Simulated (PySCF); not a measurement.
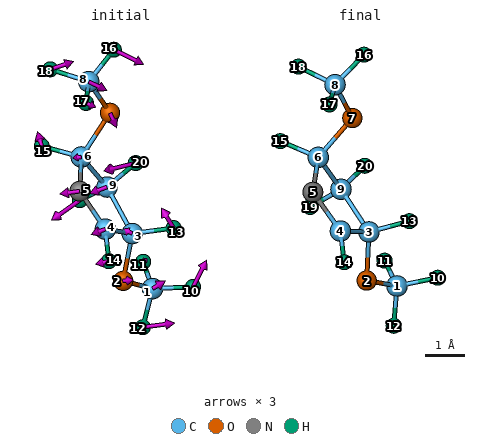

The structure of C$_{6}$H$_{11}$NO$_{2}$ before (left) and after (right) a relaxation, at one scale. The purple arrows give the displacements, magnified 3 times.

The picture is a ball-and-stick view, seen from a free direction.

The start comes from GFN2-xTB. Its atoms were then displaced at random by about 0.01 Å.

The calculation used PySCF, PBE0-D3(BJ)/def2-SVP geometry optimisation, gas phase. 

Describe what moved and what it gained.

The energy falls by 5.31 kcal/mol in 12 geometry steps. The largest move after the best rigid fit is that of H20, 0.34 Å. By element the largest moves are H 0.34 Å, N 0.19 Å, C 0.18 Å, O 0.15 Å. Among the contacts that change: C4–N5 1.217 → 1.267 Å, C8–H16 1.067 → 1.099 Å, C3–C4 1.541 → 1.510 Å, C1–H10 1.081 → 1.108 Å. Bond angles that change, for instance: C3–C9–H20 111.4° → 115.6°, C3–C4–H14 118.4° → 121.5°, C4–N5–C6 110.3° → 107.8°. The run took 5.2 min on 1 thread of AMD EPYC 7R43 64-Core Processor (shared host).
